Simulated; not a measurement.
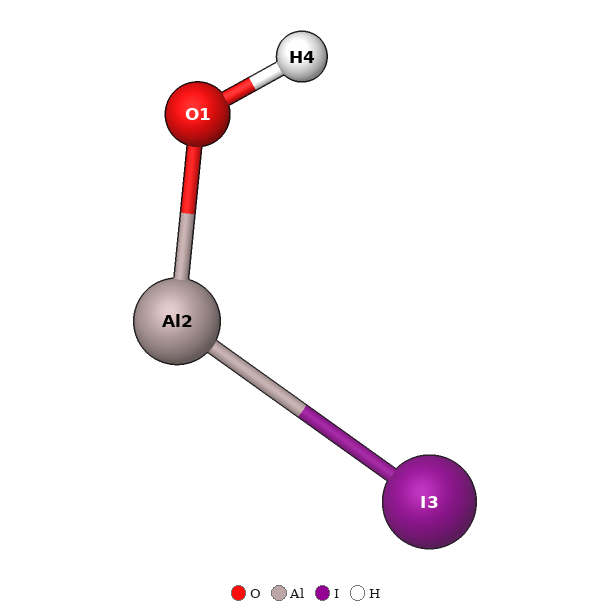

Numbered structure. Charge 0, doublet. Computed geometry: PBE0-D4/def2-TZVP optimisation. No frequency run is at hand to confirm it as a minimum.

What are the angles Al2–O1–H4, O1–Al2–I3?

```json
{"angle": "Al2–O1–H4", "degrees": "124.7"}
{"angle": "O1–Al2–I3", "degrees": "120.4"}
```

Cost: the PBE0-D4/def2-TZVP relaxation behind this (4 atoms in its input) took 85 s of wall time on 2 threads of Arm Neoverse V1. The host was shared, and the program was a development build.
